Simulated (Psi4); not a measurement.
# CCSD/6-31G(d) (spherical functions) run of GaH2O2F (SMILES [OH][Ga]([OH])[F])

Aim: the vertical singlet–triplet gap of GaH2O2F at CCSD/6-31G* (spherical functions), from 2 runs. 

The results are computed with Psi4 1.11.

1 further run of the same task is left out (it didn't finish). Runs told in other sessions of the task aren't counted.

### Step 1. Starting point

GaH2O2F: 6 atoms, total charge 0, spin state singlet. SMILES: `[OH][Ga]([OH])[F]`. Geometry: relaxed at PBE0-D4/def2-TZVP. This is one conformer, not always the lowest.

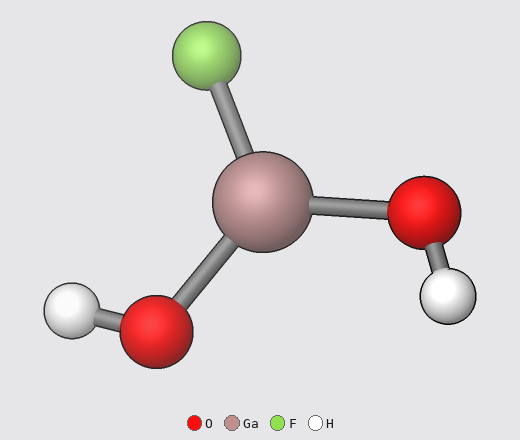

Viewed from a chosen angle; oxygen red, gallium pink, fluorine green, hydrogen white.

### Step 2. A single-point energy at CCSD/6-31G(d) (spherical functions)

Contents of job.inp:

```
memory 2200 MB

molecule system {
  0 1
  O
  Ga 1 r2
  O 2 r3 1 a3
  F 2 r4 3 a4 1 d4
  H 1 r5 2 a5 4 d5
  H 3 r6 2 a6 4 d6

  r2 = 1.76892
  r3 = 1.762072
  a3 = 123.2351
  r4 = 1.742668
  a4 = 117.83571
  d4 = -179.98927
  r5 = 0.960447
  a5 = 113.20602
  d5 = 0.05324
  r6 = 0.960499
  a6 = 112.92419
  d6 = -179.9743
  symmetry c1
}

set puream true
set e_convergence 1e-09
set d_convergence 1e-08
set scf_type pk
set num_frozen_docc 12

energy("ccsd/6-31G*")
```

Started as:

```sh
psi4 -i job.inp -o job.out -n 1
```

job.out:

```text
Psi4 1.11 release

   => Loading Basis Set <=

    Name: 6-31G*
    Role: ORBITAL
    Keyword: BASIS

         ---------------------------------------------------------
                                   SCF
                              RHF Reference
                        1 Threads,   2098 MiB Core
         ---------------------------------------------------------

  ==> Geometry <==

    Molecular point group: c1
    Full point group: C1

    Geometry (in Angstrom), charge = 0, multiplicity = 1:

       Center              X                  Y                   Z               Mass
    ------------   -----------------  -----------------  -----------------  -----------------
         O           -0.000055038109    -0.032829003519    -1.780718920664    15.994914619570
         GA          -0.000055038109    -0.032829003519    -0.011798920664    68.925573500000
         O           -0.000055038109    -1.506676619481     0.953949979469    15.994914619570
         F            0.000233555373     1.492385731090     0.831178948720    18.998403162730
         H            0.000932244202     0.849911464814    -2.159171996552     1.007825032230
         H            0.000176096846    -2.304456505325     0.419061645963     1.007825032230

  Running in c1 symmetry.

  Rotational constants: A =      0.20421  B =      0.19710  C =      0.10030 [cm^-1]
  Rotational constants: A =   6122.05220  B =   5908.83237  C =   3006.77648 [MHz]
  Nuclear repulsion =  297.914345323238706

  Charge       = 0
  Multiplicity = 1
  Electrons    = 58
  Nalpha       = 29
  Nbeta        = 29

  ==> Algorithm <==

  SCF Algorithm Type is PK.
  DIIS enabled.
  MOM disabled.
  Fractional occupation disabled.
  Guess Type is SAD.
  Energy threshold   = 1.00e-09
  Density threshold  = 1.00e-08
  Integral threshold = 1.00e-12

  ==> Primary Basis <==

  Basis Set: 6-31G*
    Blend: 6-31G*
    Number of shells: 34
    Number of basis functions: 78
    Number of Cartesian functions: 84
    Spherical Harmonics?: true
    Max angular momentum: 2

  ==> Integral Setup <==

  Using in-core PK algorithm.
   Calculation information:
      Number of atoms:                   6
      Number of AO shells:              34
      Number of primitives:             96
      Number of atomic orbitals:        84
      Number of basis functions:        78

      Integral cutoff                 1.00e-12
      Number of threads:                 1

  Performing in-core PK
  Using 9495642 doubles for integral storage.
  We computed 157998 shell quartets total.
  Whereas there are 177310 unique shell quartets.

  ==> DiskJK: Disk-Based J/K Matrices <==

    J tasked:                  Yes
    K tasked:                  Yes
    wK tasked:                  No
    Memory [MiB]:             1573
    Schwarz Cutoff:          1E-12

  Minimum eigenvalue in the overlap matrix is 1.7816329050E-02.
  Reciprocal condition number of the overlap matrix is 4.7408202335E-03.
    Using symmetric orthogonalization.

  ==> Pre-Iterations <==

  SCF Guess: Superposition of Atomic Densities via on-the-fly atomic UHF (no occupation information).

   -------------------------
    Irrep   Nso     Nmo
   -------------------------
     A         78      78
   -------------------------
    Total      78      78
   -------------------------

  ==> Iterations <==

                        Total Energy        Delta E     RMS |[F,P]|

   @RHF iter SAD: -2168.49750403913049   -2.16850e+03   0.00000e+00
   @RHF iter   1: -2172.07332276778334   -3.57582e+00   3.26582e-02 DIIS/ADIIS
   @RHF iter   2: -2172.57171217587575   -4.98389e-01   2.87898e-02 DIIS/ADIIS
   @RHF iter   3: -2173.36888731036515   -7.97175e-01   2.18757e-03 DIIS/ADIIS
   @RHF iter   4: -2173.37558314954913   -6.69584e-03   4.40086e-04 DIIS/ADIIS
   @RHF iter   5: -2173.37606987644449   -4.86727e-04   1.11784e-04 DIIS/ADIIS
   @RHF iter   6: -2173.37613484582334   -6.49694e-05   2.56981e-05 DIIS
   @RHF iter   7: -2173.37613980351216   -4.95769e-06   7.97430e-06 DIIS
   @RHF iter   8: -2173.37614009570552   -2.92193e-07   3.08498e-06 DIIS
   @RHF iter   9: -2173.37614013493931   -3.92338e-08   5.84577e-07 DIIS
   @RHF iter  10: -2173.37614013809343   -3.15413e-09   1.43105e-07 DIIS
   @RHF iter  11: -2173.37614013829807   -2.04636e-10   3.35333e-08 DIIS
   @RHF iter  12: -2173.37614013830807   -1.00044e-11   1.55866e-08 DIIS
   @RHF iter  13: -2173.37614013830944   -1.36424e-12   4.99790e-09 DIIS
  Energy and wave function converged.

  ==> Post-Iterations <==

    Orbital Energies [Eh]
    ---------------------

    Doubly Occupied:

       1A   -378.875500     2A    -48.249897     3A    -42.583471
       4A    -42.578923     5A    -42.578329     6A    -26.250394
       7A    -20.572665     8A    -20.570621     9A     -6.469340
      10A     -4.566905    11A     -4.560529    12A     -4.559965
      13A     -1.527820    14A     -1.346693    15A     -1.340639
      16A     -1.254862    17A     -1.254244    18A     -1.247977
      19A     -1.231669    20A     -1.228541    21A     -0.703698
      22A     -0.672808    23A     -0.634482    24A     -0.606937
      25A     -0.603302    26A     -0.544257    27A     -0.522176
      28A     -0.518150    29A     -0.502169

    Virtual:

      30A      0.065825    31A      0.091905    32A      0.137271
      33A      0.155078    34A      0.251465    35A      0.281560
      36A      0.293375    37A      0.307664    38A      0.420079
      39A      0.460479    40A      0.634678    41A      0.651249
      42A      0.708524    43A      0.909532    44A      0.924527
      45A      1.170086    46A      1.221487    47A      1.231900
      48A      1.272751    49A      1.287080    50A      1.340262
      51A      1.444442    52A      1.482639    53A      1.631130
      54A      1.660885    55A      1.694268    56A      1.788618
      57A      1.855848    58A      2.027528    59A      2.032647
      60A      2.043995    61A      2.068881    62A      2.129777
      63A      2.146309    64A      2.168369    65A      2.293368
      66A      2.297650    67A      2.302071    68A      2.431527
      69A      2.514414    70A      2.588809    71A      2.687052
      72A      2.803824    73A      2.830174    74A      3.271067
      75A      3.283548    76A      3.496224    77A      3.579194
      78A      3.663144

    Final Occupation by Irrep:
              A
    DOCC [    29 ]
    NA   [    29 ]
    NB   [    29 ]

  @RHF Final Energy: -2173.37614013830944

   => Energetics <=

    Nuclear Repulsion Energy =            297.9143453232387060
    One-Electron Energy =               -3626.2670419499891068
    Two-Electron Energy =                1154.9765564884412470
    Total Energy =                      -2173.3761401383089833

Computation Completed

Properties will be evaluated at   0.000000,   0.000000,   0.000000 [a0]

Properties computed using the SCF density matrix

 Multipole Moments:

 ------------------------------------------------------------------------------------
     Multipole            Electronic (a.u.)      Nuclear  (a.u.)        Total (a.u.)
 ------------------------------------------------------------------------------------

 L = 1.  Multiply by 2.5417464519 to convert [e a0] to [Debye]
 Dipole X            :         -0.0006514            0.0011783            0.0005270
 Dipole Y            :          2.3461154           -2.5640136           -0.2178982
 Dipole Z            :          1.5635574           -2.3421604           -0.7786030
 Magnitude           :                                                    0.8085187

 ------------------------------------------------------------------------------------

	total time  =          2 seconds =       0.03 minutes
 MINTS: Wrapper to libmints.

   Calculation information:
      Number of threads:                 1
      Number of atoms:                   6
      Number of AO shells:              34
      Number of SO shells:              34
      Number of primitives:             96
      Number of atomic orbitals:        84
      Number of basis functions:        78

      Number of irreps:                  1
      Integral cutoff                 1.00e-12
      Number of functions per irrep: [  78 ]

 OEINTS: Overlap, kinetic, potential, dipole, and quadrupole integrals
         stored in file 35.

      Computing two-electron integrals...done
      Computed 3236122 non-zero two-electron integrals.
        Stored in file 33.

	Wfn Parameters:
	--------------------
	Wavefunction         = CCSD
	Number of irreps     = 1
	Number of MOs        = 78
	Number of active MOs = 66
	AO-Basis             = NONE
	Semicanonical        = false
	Reference            = RHF
	Print Level          = 1

	IRREP	# MOs	# FZDC	# DOCC	# SOCC	# VIRT	# FZVR
	-----	-----	------	------	------	------	------
	 A	   78	    12	    17	    0	    49	    0
	Transforming integrals...
	IWL integrals will be deleted.
	(OO|OO)...
	Presorting SO-basis two-electron integrals.
	Sorting File: SO Ints (nn|nn) nbuckets = 1
	Constructing frozen core operators
	Starting first half-transformation.
	Sorting half-transformed integrals.
	First half integral transformation complete.
	Starting second half-transformation.
	Two-electron integral transformation complete.
	(OO|OV)...
	Starting second half-transformation.
	Two-electron integral transformation complete.
	(OO|VV)...
	Starting second half-transformation.
	Two-electron integral transformation complete.
	(OV|OO)...
	Starting first half-transformation.
	Sorting half-transformed integrals.
	First half integral transformation complete.
	Starting second half-transformation.
	Two-electron integral transformation complete.
	(OV|OV)...
	Starting second half-transformation.
	Two-electron integral transformation complete.
	(OV|VV)...
	Starting second half-transformation.
	Two-electron integral transformation complete.
	(VV|OO)...
	Starting first half-transformation.
	Sorting half-transformed integrals.
	First half integral transformation complete.
	Starting second half-transformation.
	Two-electron integral transformation complete.
	(VV|OV)...
	Starting second half-transformation.
	Two-electron integral transformation complete.
	(VV|VV)...
	Starting second half-transformation.
	Two-electron integral transformation complete.
	Frozen core energy     =  -2224.31564374082973

	Size of irrep 0 of <ab|cd> integrals:      5.765 (MW) /     46.118 (MB)
	Total:                                     5.765 (MW) /     46.118 (MB)

	Size of irrep 0 of <ia|bc> integrals:      2.000 (MW) /     16.000 (MB)
	Total:                                     2.000 (MW) /     16.000 (MB)

	Size of irrep 0 of tijab amplitudes:       0.694 (MW) /      5.551 (MB)
	Total:                                     0.694 (MW) /      5.551 (MB)

	Nuclear Rep. energy          =    297.91434532323871
	SCF energy                   =  -2173.37614013830944
	One-electron energy          =   -462.46883124124446
	Two-electron energy          =    215.49398952051780
	Reference energy             =  -2173.37614013831762

	total time  =          2 seconds =       0.03 minutes
            **************************
            *                        *
            *        CCENERGY        *
            *                        *
            **************************

    Nuclear Rep. energy (wfn)     =  297.914345323238706
    SCF energy          (wfn)     = -2173.376140138309438
    Reference energy    (file100) = -2173.376140138317623

    Input parameters:
    -----------------
    Wave function   =     CCSD
    Reference wfn   =     RHF
    Brueckner       =     No
    Memory (Mbytes) =     2200.0
    Maxiter         =     50
    R_Convergence   =     1.0e-07
    E_Convergence   =     1.0e-09
    Restart         =     Yes
    DIIS            =     Yes
    AO Basis        =     NONE
    ABCD            =     NEW
    Cache Level     =     2
    Cache Type      =     LOW
    Print Level     =     1
    Num. of threads =     1
    # Amps to Print =     10
    Print MP2 Amps? =     No
    Analyze T2 Amps =     No
    Print Pair Ener =     No
    Local CC        =     No
    SCS-MP2         =     False
    SCSN-MP2        =     False
    SCS-CCSD        =     False

MP2 correlation energy -0.7759858369130991
                Solving CC Amplitude Equations
                ------------------------------
  Iter             Energy              RMS        T1Diag      D1Diag    New D1Diag    D2Diag
  ----     ---------------------    ---------   ----------  ----------  ----------   --------
     0        -0.775985836913099    0.000e+00    0.000000    0.000000    0.000000    0.124106
     1        -0.741963353111448    8.663e-02    0.012406    0.042709    0.042709    0.121113
     2        -0.761307257537572    3.090e-02    0.011809    0.041344    0.041344    0.130173
     3        -0.766632004476196    1.381e-02    0.014202    0.052041    0.052041    0.134853
     4        -0.766258973614987    3.279e-03    0.014656    0.054156    0.054156    0.135762
     5        -0.766165666325086    1.313e-03    0.014807    0.055242    0.055242    0.135938
     6        -0.766184901333299    4.348e-04    0.014866    0.055658    0.055658    0.135981
     7        -0.766174505062136    1.389e-04    0.014876    0.055743    0.055743    0.135969
     8        -0.766170012220440    5.113e-05    0.014878    0.055763    0.055763    0.135963
     9        -0.766171146252061    1.675e-05    0.014878    0.055764    0.055764    0.135963
    10        -0.766170697149585    7.229e-06    0.014878    0.055762    0.055762    0.135963
    11        -0.766170694245635    2.529e-06    0.014878    0.055761    0.055761    0.135963
    12        -0.766170628521981    9.712e-07    0.014878    0.055760    0.055760    0.135963
    13        -0.766170610157639    4.074e-07    0.014878    0.055760    0.055760    0.135963
    14        -0.766170602300055    1.409e-07    0.014878    0.055760    0.055760    0.135963
    15        -0.766170599358027    5.626e-08    0.014878    0.055760    0.055760    0.135963
    16        -0.766170600262722    2.272e-08    0.014878    0.055760    0.055760    0.135963
    17        -0.766170600490073    8.449e-09    0.014878    0.055760    0.055760    0.135963

    Iterations converged.

    Largest TIA Amplitudes:
             14   1        -0.0384322738
             11   1        -0.0314503290
              8   0        -0.0202453419
             14   4        -0.0186909462
              8   5        -0.0177979115
             11   4        -0.0167668434
             13   0         0.0167518848
             10   0         0.0160162603
             10   5         0.0146805982
             12   2         0.0140999177

    Largest TIjAb Amplitudes:
     11  11  23  23        -0.0363424015
     16  16  17  17        -0.0220142114
     16  16  18  18        -0.0217150607
     14  16  18  17        -0.0203879668
     16  14  17  18        -0.0203879668
     14  16  17  18        -0.0200955375
     16  14  18  17        -0.0200955375
     14  14  17  17        -0.0196662277
     12  12  25  25        -0.0194845994
     14  14  18  18        -0.0189530978

    SCF energy       (wfn)                    = -2173.376140138309438
    Reference energy (file100)                = -2173.376140138317623

    Opposite-spin MP2 correlation energy      =   -0.545835444211018
    Same-spin MP2 correlation energy          =   -0.230150392702081
    Singles MP2 correlation energy            =   -0.000000000000000
    MP2 correlation energy                    =   -0.775985836913099
      * MP2 total energy                      = -2174.152125975230774

    Opposite-spin CCSD correlation energy     =   -0.568033696483244
    Same-spin CCSD correlation energy         =   -0.198136904006830
    Singles CCSD correlation energy           =    0.000000000000000
    CCSD correlation energy                   =   -0.766170600490073
      * CCSD total energy                     = -2174.142310738807737

    Psi4 run time: 0:00:23.95
```

Wall time 26 s (1 thread of Intel Xeon Platinum 8375C at 2.90GHz (Ice Lake), shared host); peak memory 0.39 GiB.

(Continued in part 2 of 2.)
